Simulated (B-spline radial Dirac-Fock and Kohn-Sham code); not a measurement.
Neptunium in charge state +79 (Np⁷⁹⁺) ([Ne] 3s2 3p2). Computed with a B-spline radial atomic code: Dirac–Fock ΔSCF (average of configuration, Fermi nucleus, Breit and QED terms, no correlation). Open shells are averaged over j.

What should this plot look like? Bars give the relaxation, Breit and QED contributions (eV) to the binding energies of the deepest subshells, counted from the Koopmans value, on an axis that is logarithmic beyond ±1 eV.

For 1s (bound by 126.41 keV) relaxation contributes −34.7 eV, the Breit interaction −488 eV and QED −267 eV, so Breit is the largest correction there. For 3p the three are −0.594 eV, −16 eV and −2.1 eV. Relaxation is largest in size for 1s.

The computed plot:

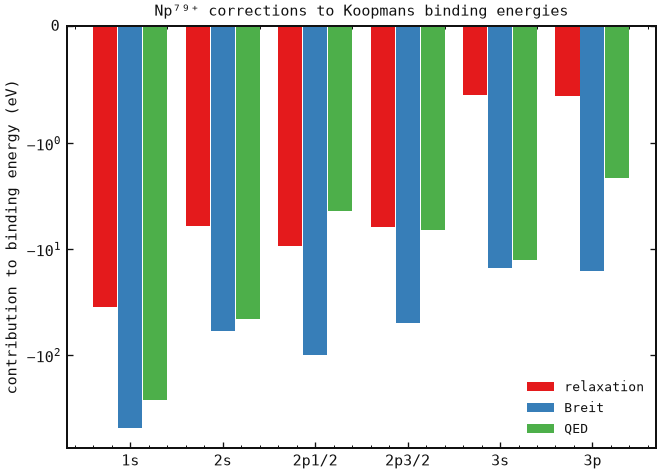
